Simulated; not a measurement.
# Match the bands to the compounds

AsP and SbAs in single layers of one structure, both calculated with the PBEsol functional. They differ in one element alone, P and Sb, which stand in one column of the periodic table. Each panel has its zero at its own valence-band top.

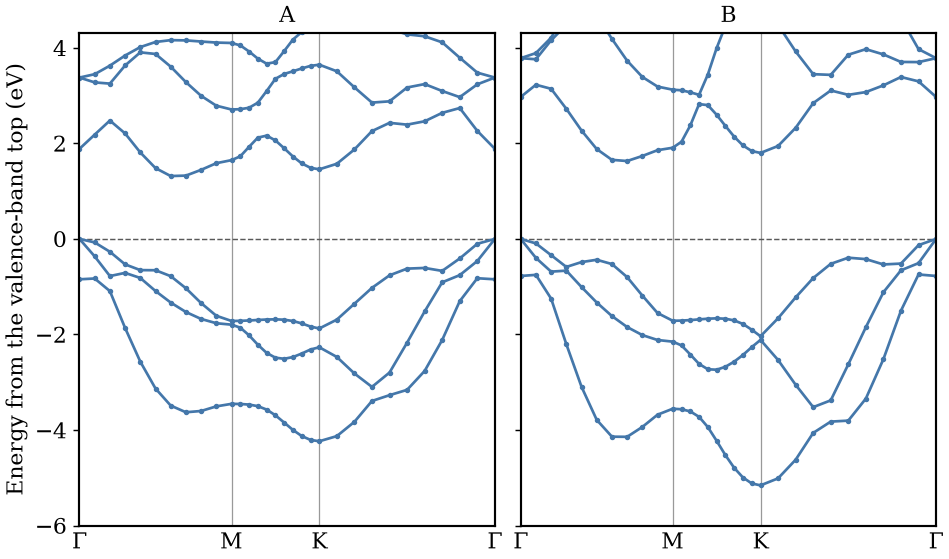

**Which panel shows which compound? The gap falls down the column in these runs.**

A is SbAs and B is AsP.

| compound | a (Å) | gap on the path (eV) | kind | valence top | conduction bottom |
| --- | --- | --- | --- | --- | --- |
| AsP | 3.38 | 1.63 | indirect | Γ | between M and Γ (about 30 % of the way from M) |
| SbAs | 3.77 | 1.32 | indirect | Γ | between M and Γ (about 40 % of the way from M) |

Both gaps are indirect on this path. Spin–orbit coupling is left out, which matters most for the heaviest of them.

Measured cost of the runs behind these results (SCF and bands, PBEsol, 2 atoms, k-mesh 6×6×1, cutoff 420 eV), all on 4 threads of Arm Neoverse V1, shared host:

| formula | wall time |
| --- | --- |
| AsP | 2.8 s |
| SbAs | 3.8 s |
